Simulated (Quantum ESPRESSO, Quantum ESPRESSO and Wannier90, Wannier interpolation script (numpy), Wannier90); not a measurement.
## Hall response across a series of ordered alloys, starting from FeNi

Aim: follow the Hall response as one element replaces the other on one lattice, starting from FeNi.

Calculated with Quantum ESPRESSO and Wannier90; PBE, plane waves, spinors with spin–orbit coupling; Wannier interpolation.

## Step 1: Set-up

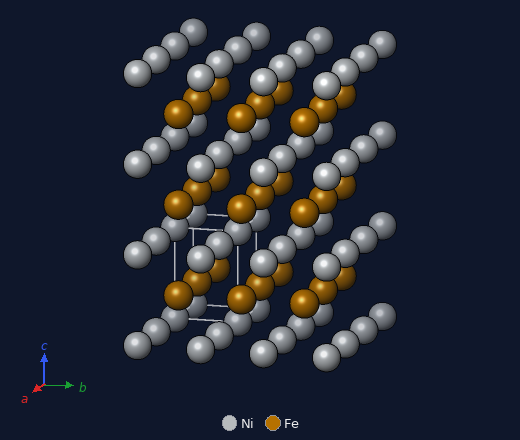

The cell as given, slightly off an axis (nickel light grey, iron orange). 3×3×3 cells are drawn. Some periodic images of atoms are drawn too.

Ordered fcc cell at the summed volumes of the elements.

 

## Step 2: Self-consistent run, Quantum ESPRESSO

Anomalous and spin Hall currents need spin–orbit coupling here, so the states are spinors from the start. The run fixes the density and the energy scale for the windows of the Wannier step. With the coupling on, the direction of the moments lowers the symmetry and decides which components may be finite.

Starting order: parallel moments, majority spin along (0.00, 0.00, 1.00).

Contents of scf.in:

```
&control
  calculation = 'scf', prefix = 'w', outdir = './tmp', pseudo_dir = './pseudo'
/
&system
  ibrav = 0, nat = 2, ntyp = 2
  ecutwfc = 83
  occupations = 'smearing', smearing = 'fd', degauss = 0.003675
  nbnd = 55
  noncolin = .true., lspinorb = .true.
  starting_magnetization(1) = 0.067, angle1(1) = 0.0000, angle2(1) = 0.0000
  starting_magnetization(2) = 0.244, angle1(2) = 0.0000, angle2(2) = 0.0000
/
&electrons
  conv_thr = 1e-09, mixing_beta = 0.4, mixing_mode = 'plain', electron_maxstep = 100
/
CELL_PARAMETERS angstrom
 2.52327418 0.00000000 0.00000000
 0.00000000 2.52327418 0.00000000
 0.00000000 0.00000000 3.56844856
ATOMIC_SPECIES
 Ni 1.0 Ni.upf
 Fe 1.0 Fe.upf
ATOMIC_POSITIONS crystal
 Ni 0.00000000 0.00000000 0.00000000
 Fe 0.50000000 0.50000000 0.50000000
K_POINTS automatic
 8 8 6 0 0 0
```

Started as:

```sh
> OMP_NUM_THREADS=1 mpirun -n 8 pw.x -nk 8 -in scf.in > scf.out
```

Log:

```text
[excerpt: banner, timings and solver notes left out]
Program PWSCF v.7.5 starts
     bravais-lattice index     =            0
     lattice parameter (alat)  =       4.7683  a.u.
     unit-cell volume          =     153.3222 (a.u.)^3
     number of atoms/cell      =            2
     number of atomic types    =            2
     number of electrons       =        34.00
     number of Kohn-Sham states=           55
[...]
Called by *egterg:
     Called by h_psi:
                                        0.00s GPU  (     381 calls)
     General routines
     Parallel routines
=------------------------------------------------------------------------------=
   JOB DONE.
=------------------------------------------------------------------------------=
=------------------------------------------------------------------------------=
   JOB DONE.
=------------------------------------------------------------------------------=
[key lines of the parts left out:]
total magnetization       =     0.00    -0.00     3.38 Bohr mag/cell
!    total energy              =    -586.19194295 Ry
the Fermi energy is    18.2528 ev
convergence has been achieved in  13 iterations
```

Run time: 38 s. Hardware: 8 MPI ranks of Arm Neoverse V1, shared host; 5 min of CPU time.

Read from the output:

```
Fermi energy           : 18.25 eV
magnetization          : 0, 0, 3.38 μB
absolute magnetization : 3.69 μB
```

The run ends ferromagnetic, in the typed pattern.

## Step 3: Non-self-consistent run

This interface needs every point of a uniform mesh, without symmetry, and many empty states for the outer window.

Contents of nscf.in:

```
&control
  calculation = 'nscf', prefix = 'w', outdir = './tmp', pseudo_dir = './pseudo', verbosity = 'low'
/
&system
  ibrav = 0, nat = 2, ntyp = 2
  ecutwfc = 83
  occupations = 'smearing', smearing = 'fd', degauss = 0.003675
  nbnd = 90
  noncolin = .true., lspinorb = .true.
  starting_magnetization(1) = 0.067, angle1(1) = 0.0000, angle2(1) = 0.0000
  starting_magnetization(2) = 0.244, angle1(2) = 0.0000, angle2(2) = 0.0000
  nosym = .true., noinv = .true.
/
&electrons
  conv_thr = 1e-09, mixing_beta = 0.4, mixing_mode = 'plain', electron_maxstep = 100, diago_full_acc = .true.
/
CELL_PARAMETERS angstrom
 2.52327418 0.00000000 0.00000000
 0.00000000 2.52327418 0.00000000
 0.00000000 0.00000000 3.56844856
ATOMIC_SPECIES
 Ni 1.0 Ni.upf
 Fe 1.0 Fe.upf
ATOMIC_POSITIONS crystal
 Ni 0.00000000 0.00000000 0.00000000
 Fe 0.50000000 0.50000000 0.50000000
K_POINTS crystal
100
 0.0000000000 0.0000000000 0.0000000000 0.01000000
 0.0000000000 0.0000000000 0.2500000000 0.01000000
 0.0000000000 0.0000000000 0.5000000000 0.01000000
 ... (the rest of the uniform mesh)
```

Started as:

```sh
> OMP_NUM_THREADS=1 mpirun -n 8 pw.x -nk 8 -in nscf.in > nscf.out
```

Log:

```text
[excerpt: banner, timings and solver notes left out]
[banner, memory and clock lines left out]
     bravais-lattice index     =            0
     lattice parameter (alat)  =       4.7683  a.u.
     unit-cell volume          =     153.3222 (a.u.)^3
     number of atoms/cell      =            2
     number of atomic types    =            2
     number of electrons       =        34.00
     number of Kohn-Sham states=           90
     kinetic-energy cutoff     =      83.0000  Ry
     charge density cutoff     =     332.0000  Ry
[...]
new r_m :   0.4125 (alat units)  1.9669 (a.u.) for type    2
     The potential is recalculated from file :
     ./tmp/w.save/charge-density
     Starting wfcs are   40 randomized atomic wfcs +   50 random wfcs
     Band Structure Calculation
     End of band structure calculation
     Number of k-points >= 100: set verbosity='high' to print the bands.
     the Fermi energy is    18.3430 ev
     (compare with:    18.2528 eV, computed in scf)
     XML data file, pseudopotentials, collected wavefunctions
                                        0.00s GPU  (     469 calls)
                                        0.00s GPU  (     469 calls)
```

Wall time 62 s (8 MPI ranks); 8.3 min of CPU time.

## Step 4: Overlaps, projections and spin matrices

Overlaps between neighbouring points give spreads and the position operator; the spin matrices serve the spin current.

Contents of pw2wan.in:

```
&inputpp
  outdir = './tmp', prefix = 'w', seedname = 'w'
  write_mmn = .true., write_amn = .true., write_spn = .true., spn_formatted = .true.
/
```

Started as:

```sh
> OMP_NUM_THREADS=1 mpirun -n 8 pw2wannier90.x -in pw2wan.in > pw2wannier90.out
```

Log:

```text
[excerpt: banner, timings and solver notes left out]
[banner, memory and clock lines left out]
     Reading nscf_save data
     ./tmp/w.save/
     IMPORTANT: XC functional enforced from input :
     Exchange-correlation= PBE
                           (   1   4   3   4   0   0   0)
     Any further DFT definition will be discarded
     Please, verify this is what you really want
     Reading collected, re-writing distributed wavefunctions
      Spin CASE ( non-collinear )
  Wannier mode is: standalone
  -----------------
  *** Reading nnkp
  -----------------
[...]
0.000000    0.000000    0.000000  1  1  1    1.000000
[... cut ...]
  *** Compute  A projections
  Number of local k points =      100
  AMN calculated
  ---------------
  *** Compute  M
  ---------------
  Number of local k points =      100
  MMN calculated
  ------------------
  *** Compute  Spin
  ------------------
  Number of local k points =      100
  SPIN calculated
  *** Orbital terms are not computed
  *** SHC terms are not computed
  ----------------
  *** Write bands
  ----------------
  *** Plot info is not printed
  *** Parity info is not printed
  ------------
  *** Stop pp
  ------------
     Internal routines:
     Internal routines:
```

It took 19 s on 8 MPI ranks.

## Step 5: Wannier90

The subspace is chosen for smoothness across the zone with the frozen states kept; with no localisation steps the functions are the projections of the trial orbitals on that subspace.

Contents of w.win:

```
num_wann = 36
num_bands = 74
exclude_bands = 1-16
dis_win_max = 70.66
dis_froz_max = 21.25
dis_num_iter = 40
dis_conv_tol = 1e-7
dis_mix_ratio = 0.8
num_iter = 0
conv_tol = 1e-6
conv_window = 4
num_print_cycles = 50
guiding_centres = true
spinors = true
spn_formatted = true
write_u_matrices = true
begin projections
f=0.000000,0.000000,0.000000:s;p;d
f=0.500000,0.500000,0.500000:s;p;d
end projections
begin unit_cell_cart
ang
 2.52327418 0.00000000 0.00000000
 0.00000000 2.52327418 0.00000000
 0.00000000 0.00000000 3.56844856
end unit_cell_cart
begin atoms_frac
Ni 0.00000000 0.00000000 0.00000000
Fe 0.50000000 0.50000000 0.50000000
end atoms_frac
mp_grid = 5 5 4
begin kpoints
 0.0000000000 0.0000000000 0.0000000000
 0.0000000000 0.0000000000 0.2500000000
 0.0000000000 0.0000000000 0.5000000000
 ... (the rest of the uniform mesh)
end kpoints
```

Started as:

```sh
> OMP_NUM_THREADS=1 mpirun -n 8 wannier90.x w > wannier90.out
```

Log:

```text
[excerpt: banners, tables of k-points and intermediate centres left out]
                                    SYSTEM
                                    ------
                              Lattice Vectors (Ang)
                    a_1     2.523274   0.000000   0.000000
                    a_2     0.000000   2.523274   0.000000
                    a_3     0.000000   0.000000   3.568449
                   Unit Cell Volume:      22.72000  (Ang^3)
                        Reciprocal-Space Vectors (Ang^-1)
                    b_1     2.490092   0.000000   0.000000
[...]
 All done: wannier90 exiting
```

Wannier90's subspace iteration was stopped at its cap, which is common practice; the check of the interpolation is the first test of the model.

This step gave:

```yaml
gauge_invariant_spread: 18.56 Å²
diagonal_spread: 1.11e-5 Å²
off_diagonal_spread: 15.60 Å²
total_spread: 34.16 Å²
```

Interpolated by postw90 (geninterp) along a path through the zone, the model misses the run's bands near the Fermi energy by 19 meV r.m.s. (261 meV at most).

## Step 6: Sums over the zone

The Berry curvature peaks sharply where spin–orbit coupling splits states near the Fermi energy, so the sum is repeated on finer meshes, and a temperature smooths the occupation step.

A script takes Wannier90's subspace and gauge as they are, with no iterations of its own, and reads the exact spin matrices. Pairs of states closer than 0.02 eV are damped in the spin and orbital sums (the key broadening serves the optics alone). Meshes are rounded to multiples of the Wannier mesh, and the results are averaged over the point group, which imposes its zeros and equalities. Vectors are given as (σ_yz, σ_zx, σ_xy). The axis is that of the majority spin, which the programs print as a positive magnetization (up less down electrons); the magnetic moment of electrons points against their spin, so papers that count along it give the other sign.

Contents of berry.in:

```
seed = w
model = wannier90
reduce_mesh = true
fermi_energy = 18.25282
temperature = 300
threads = 8
electrons = 18
moments = 0.000 -0.000 0.710  -0.000 0.000 2.768
meshes = 35 35 28  80 80 64  120 120 96
outer_window = 9.24 70.66
frozen_window = 9.24 21.25
broadening = 0.05
plane = -0.5 -0.5 -0.0  1 0 0  0 1 0
plane_points = 61
node_window = 0.2
node_mesh = 14
```

Started as:

```sh
> python berry.py berry.in
```

Log:

```text
Wannier interpolation of Berry-phase quantities

 bands 74, functions 36, k-points 100 (5 5 4), neighbours 6
 states in the outer window: 64 to 73; frozen: 20 to 24
 subspace: Omega_I = 18.5607 A^2 [...]; least singular value of the projections 2.62e-01; [...]; share on the trial orbitals 0.9799
 total spread 34.1597 A^2
   n      centre (A)                     spread (A^2)
   1    0.0000    0.0000    0.0000     1.5035
   2    0.0000    0.0000    0.0000     1.4708
   3    0.0000    0.0000    0.0000     1.4520
   4    0.0000    0.0000    0.0000     1.4246
   5    0.0000    0.0000    0.0000     1.4179
   6    0.0000    0.0000    0.0000     1.4088
[...]
sums are averaged over 16 operations of the point group (8 with time reversal)
 Fermi level of the model for 18 electrons at 300 K: 18.3187 eV (+66 meV from the typed one)
 model ready after 11 s

 anomalous Hall conductivity at the Fermi level (S/cm)
   mesh            T = 0: yz          zx          xy    |  T: yz          zx          xy       seconds   points summed
   35   35   28          0.0         0.0      -321.8  |         0.0         0.0      -152.4      12.7     34300
   80   80   64          0.0         0.0      -107.4  |         0.0         0.0      -148.5      15.2     40500
  120  120   96          0.0         0.0      -147.3  |         0.0         0.0      -156.2      43.5    118300
 mesh 35 35 28: spin Hall z:xy x:yz y:zx     120.7     187.0     193.5; orbital    1302.8    1783.4    1518.4; Nernst   0.000   0.000  -0.758
 mesh 80 80 64: spin Hall z:xy x:yz y:zx     116.3     276.9     169.6; orbital    1308.9    1818.0    1526.3; Nernst   0.000   0.000  -0.238
 mesh 120 120 96: spin Hall z:xy x:yz y:zx     116.4     261.4     178.6; orbital    1302.7    1805.7    1520.3; Nernst   0.000   0.000  -0.297
 largest part removed by the averaging on the shifted mesh 35 35 28 (noise of model and mesh): ahc 28, shc 79, ohc 25

 at the Fermi level, T = 300 K: states below 18.000, density of states 1.286 /eV a cell
 anomalous Nernst conductivity yz zx xy (A/(m K)):     0.000     0.000    -0.297
 plasma energies xx yy zz (eV):    6.648    6.648    6.207
 spin moment of the model (muB):    0.000    0.000    3.343
 orbital moment about the atoms (muB):   0.0000   0.0000   0.1067
 spin Hall conductivity ((hbar/e) S/cm); rows current, columns field
   x         0.0        0.0        0.0
             0.0        0.0      261.4
             0.0     -178.6        0.0
   y         0.0        0.0     -261.4
             0.0        0.0        0.0
           178.6        0.0        0.0
   z         0.0      116.4        0.0
          -116.4        0.0        0.0
             0.0        0.0        0.0
 orbital (atom-centred) Hall conductivity ((hbar/e) S/cm); rows current, columns field
   x         0.0        0.0        0.0
             0.0        0.0     1805.7
             0.0    -1520.3        0.0
   y         0.0        0.0    -1805.7
             0.0        0.0        0.0
          1520.3        0.0        0.0
   z         0.0     1302.7        0.0
         -1302.7        0.0        0.0
             0.0        0.0        0.0
[...]
curvature map on 61 x 61 points: largest |Omega| x y z (A^2)        0.0        0.0        5.4

 touching points of neighbouring bands within 0.2 eV: 6 found (8 s; the search isn't exhaustive)
    k (fractional)              lower band  E-EF (eV)  Chern number
  -0.4996  -0.1419   0.0000       17       0.009 line or unresolved
  -0.1419  -0.4996   0.0000       17       0.009 line or unresolved
   0.1485  -0.4720   0.0000       17       0.048 line or unresolved
  -0.4720   0.1485   0.0000       17       0.048 line or unresolved
   0.1463  -0.4312   0.0000       17      -0.022 line or unresolved
  -0.4312   0.1463   0.0000       17      -0.022 line or unresolved

 done after 98 s
```

Elapsed: 98 s, on 8 threads; peak memory 0.47 GiB.

Counting electrons on the dense mesh moves the Fermi energy by +66 meV from the typed one; the mesh and smearing of the self-consistent run and the miss of the model all enter. All sums of the script use the moved value.

The model follows the run's bands within 1.5 eV of the Fermi energy to 19 meV r.m.s. and 261 meV at worst, inside the 50 and 400 meV that were set as limits.

On the meshes from coarse to fine the Hall conductivity along the spin axis at 300 K reads -152, -149 and -156 S/cm. The last step changes it by about 5 %.

On the meshes from coarse to fine the spin Hall component z:xy at 300 K reads 121, 116 and 116 (hbar/e) S/cm. The last step changes it by under 1 %, so at the Fermi energy the sum has settled for this model.

T = 300 K, mesh [120, 120, 96]. Table of anomalous Hall conductivity, xy by shift of the Fermi energy, zero at the neutral filling:

| shift of the Fermi energy (eV) | anomalous Hall conductivity, xy (S/cm) |
| --- | --- |
| -1.4 | 686 |
| -1.2 | -414 |
| -1.0 | -3107 |
| -0.8 | -1932 |
| -0.6 | -807 |
| -0.4 | -689 |
| -0.2 | -274 |
| 0.0 | -156 |
| 0.2 | -95.2 |
| 0.4 | 10.1 |
| 0.6 | 307 |
| 0.8 | 482 |
| 1.0 | -218 |
| 1.2 | 499 |
| 1.4 | -193 |

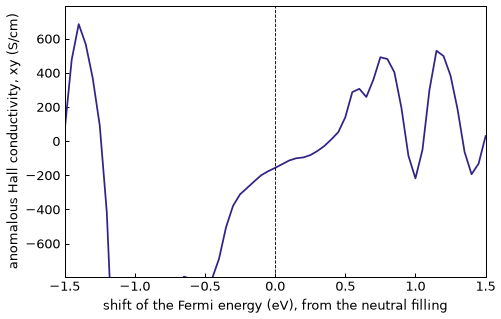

Anomalous Hall conductivity, xy, plotted against shift of the Fermi energy.

T = 300 K, mesh [120, 120, 96]. Spin Hall conductivity, z:xy against shift of the Fermi energy, zero at the neutral filling:

| shift of the Fermi energy (eV) | spin Hall conductivity, z:xy ((hbar/e) S/cm) |
| --- | --- |
| -1.4 | 120 |
| -1.2 | 559 |
| -1.0 | 792 |
| -0.8 | 601 |
| -0.6 | 306 |
| -0.4 | 160 |
| -0.2 | 142 |
| 0.0 | 116 |
| 0.2 | 90 |
| 0.4 | 80.9 |
| 0.6 | 209 |
| 0.8 | 356 |
| 1.0 | -44.1 |
| 1.2 | 278 |
| 1.4 | -46.6 |

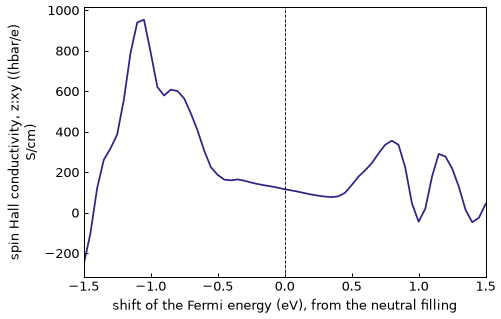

Spin Hall conductivity, z:xy against shift of the Fermi energy.

## Step 7: Self-consistent run, Quantum ESPRESSO

The next member (share of Ni 3/4) is run with the same steps, on meshes that follow the cell.

Starting order: parallel moments, majority spin along (0.00, 0.00, 1.00).

Contents of scf.in:

```
&control
  calculation = 'scf', prefix = 'w', outdir = './tmp', pseudo_dir = './pseudo'
/
&system
  ibrav = 0, nat = 4, ntyp = 2
  ecutwfc = 83
  occupations = 'smearing', smearing = 'fd', degauss = 0.003675
  nbnd = 107
  noncolin = .true., lspinorb = .true.
  starting_magnetization(1) = 0.244, angle1(1) = 0.0000, angle2(1) = 0.0000
  starting_magnetization(2) = 0.067, angle1(2) = 0.0000, angle2(2) = 0.0000
/
&electrons
  conv_thr = 1e-09, mixing_beta = 0.4, mixing_mode = 'plain', electron_maxstep = 100
/
CELL_PARAMETERS angstrom
 3.54632298 0.00000000 0.00000000
 0.00000000 3.54632298 0.00000000
 0.00000000 0.00000000 3.54632298
ATOMIC_SPECIES
 Fe 1.0 Fe.upf
 Ni 1.0 Ni.upf
ATOMIC_POSITIONS crystal
 Fe 0.00000000 0.00000000 0.00000000
 Ni 0.50000000 0.50000000 0.00000000
 Ni 0.50000000 0.00000000 0.50000000
 Ni 0.00000000 0.50000000 0.50000000
K_POINTS automatic
 6 6 6 0 0 0
```

Started as:

```sh
> OMP_NUM_THREADS=1 mpirun -n 8 pw.x -nk 8 -in scf.in > scf.out
```

Log:

```text
[excerpt: banner, timings and solver notes left out]
[banner, memory and clock lines left out]
     bravais-lattice index     =            0
     lattice parameter (alat)  =       6.7016  a.u.
     unit-cell volume          =     300.9757 (a.u.)^3
     number of atoms/cell      =            4
     number of atomic types    =            2
     number of electrons       =        70.00
[...]
xc contribution           =    -164.11691009 Ry
     ewald contribution        =    -839.08884999 Ry
     total magnetization       =    -0.00     0.00     4.93 Bohr mag/cell
     absolute magnetization    =     5.50 Bohr mag/cell
     convergence has been achieved in  15 iterations
     XML data file, charge density, pseudopotentials, collected wavefunctions
                                        0.00s GPU  (     238 calls)
                                        0.00s GPU  (     238 calls)
[key lines of the parts left out:]
!    total energy              =   -1257.27695321 Ry
the Fermi energy is    18.5768 ev
```

Elapsed: 2 min, on 8 MPI ranks.

Read from the output:

- Fermi energy: 18.58 eV
- magnetization: 0, 0, 4.93 μB
- absolute magnetization: 5.5 μB

The run ends ferromagnetic, in the typed pattern.

(Continued in part 2 of 3.)

[Logs and program files are shortened in this print: banners, set-up blocks, solver, clock and traceback lines can be left out without a mark of their own.]

[Logs are printed without paths, hosts, clocks, repeated set-up lines and the standing remarks that a program may print on its own settings, such as how far it seeks lower states.]

[Hosts, paths, dates, database ids (printed as entryN), source tags and the programs' standing remarks are cut or masked in the printed files.]

[Where a cell is said to come from a database of computed structures, the database is the Materials Project.]

[Lattice constants of own cells that a recipe calls measured were typed without a cited source.]
